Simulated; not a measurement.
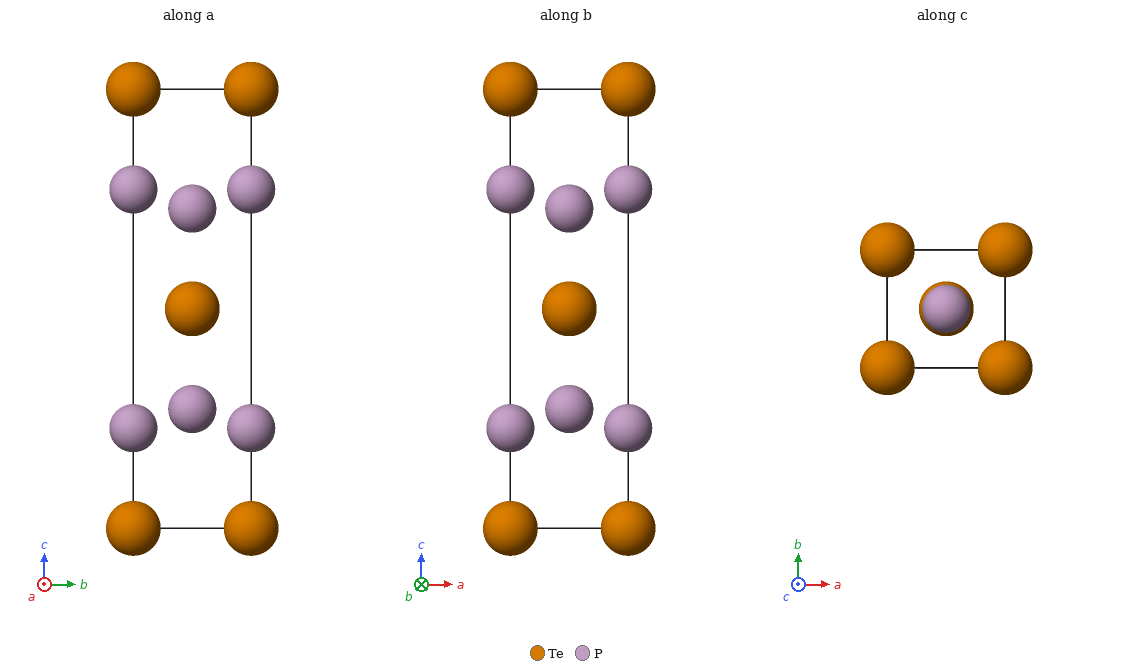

This spheres-only model is shown along the a axis, along the b axis and along the c axis. The wireframe shows the conventional unit cell.

Lattice: a = 3.284 Å, b = 3.284 Å, c = 12.239 Å, α = 90.00°, β = 90.00°, γ = 90.00°.

The composition is TeP2.

Lattice type?

Body-centred tetragonal.

Name the space group.

I4/mmm (No. 139), with Te on 2a and P on 4e.

It goes back to a textbook structure type filled with these elements (whether it is the usual form wasn't checked). Earlier steps of the study may have refined or changed the cell and positions. It went into a calculation with the program.

Timing: the PBE single point behind this took 24 s of wall time on one thread of Intel Xeon Platinum 8259CL (Skylake/Cascade Lake). Shared host; development build.
